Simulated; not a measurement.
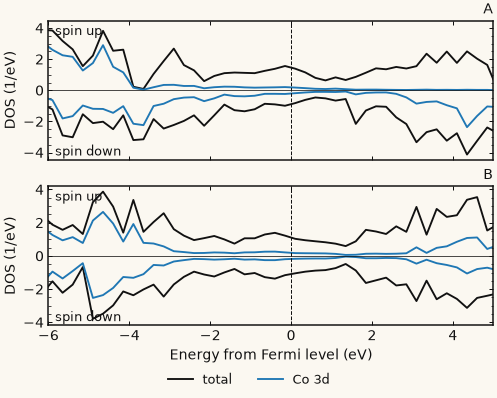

Spin-resolved densities of states of CoGeAsF, space group P1 (No. 1), 8 atoms in the cell, a cell with substituted atoms, in two magnetic states on the same cell (spin down negative; each from its own Fermi level). Level of theory: DFT with r2SCAN, PAW plane waves, Ueff = 6.49 eV on Co d, spin-polarised, 5×5×3 k mesh, 500 eV cutoff, cold smearing of 0.043 eV.

Question: Which panel is which state: ferromagnetic and antiferromagnetic?

Answer: A is ferromagnetic (net moment 3.5 μB, local moments 4.1 μB in all, metal); B is antiferromagnetic (net moment 0.0 μB, local moments 4.1 μB in all, metal). Unequal spin channels mark a net moment; equal ones mean that moments cancel or are absent.

Question: Which of these states is lowest in energy?

Answer: The two lowest lie within 5 meV an atom, the ferromagnetic one lower, which is too close to call at this level.

The structure was built from a prototype or by substitution, so it need not be a known phase.

Of two timed runs behind this (inputs of 8 atoms), the shorter took 9.4 min of wall time and the longer 11 min, on one thread (processor not recorded). The program was a development build.
